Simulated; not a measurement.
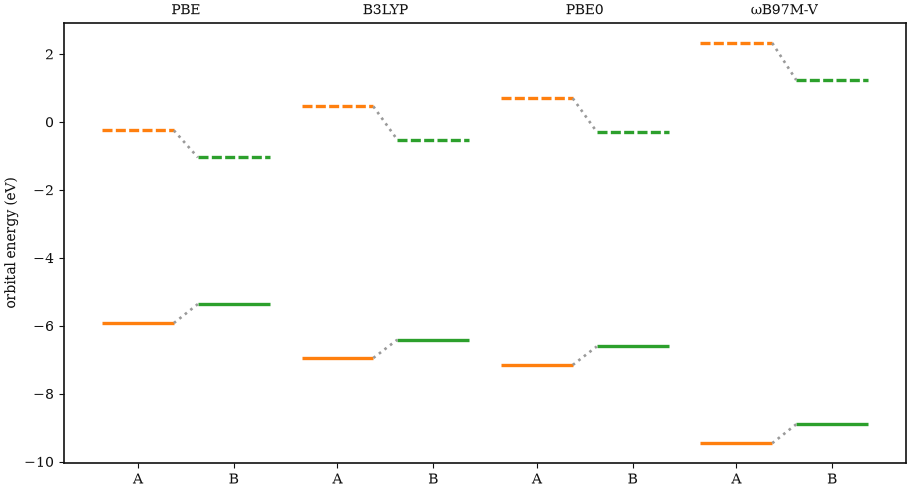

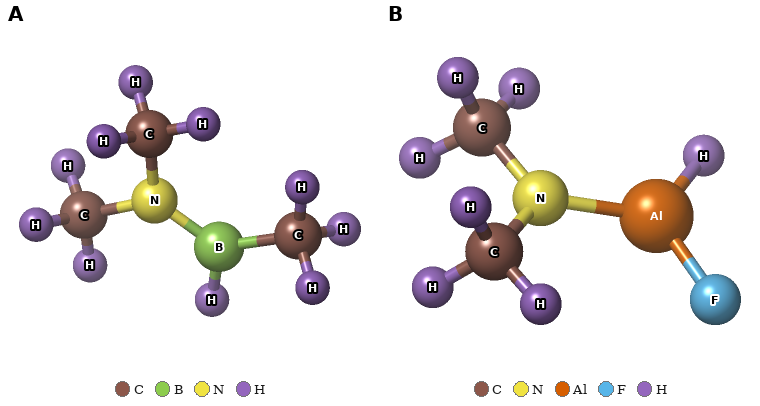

One change: A, C₃H₁₀BN (SMILES CBN(C)C), becomes B, C₂H₇AlFN (SMILES C[N](C)[AlH][F]). CH₄B (bound through B) on N is replaced by AlHF (bound through Al). HOMO (solid) and LUMO (dashed) computed in def2-TZVPP at PBE0-D4/def2-TZVP geometries, both minima by their frequencies, gas phase. Empty levels above zero depend strongly on the basis.

Question: What does the change do to HOMO and LUMO?

Answer: PBE: the HOMO rises by 0.56 eV, the LUMO falls by 0.79 eV, and the separation goes from 5.67 to 4.32 eV. B3LYP: the HOMO rises by 0.54 eV, the LUMO falls by 0.98 eV, and the separation goes from 7.41 to 5.89 eV. PBE0: the HOMO rises by 0.54 eV, the LUMO falls by 0.99 eV, and the separation goes from 7.85 to 6.32 eV. ωB97M-V: the HOMO rises by 0.56 eV, the LUMO falls by 1.09 eV, and the separation goes from 11.78 to 10.14 eV.

Question: Do the functionals agree on the effect?

Answer: They agree on the direction for both levels; the HOMO shift lies between 0.54 and 0.56 eV and the LUMO shift between −1.09 and −0.79 eV, while the separations themselves differ by up to 6.1 eV between functionals.

Known limits of this run: one conformer of each flexible molecule.
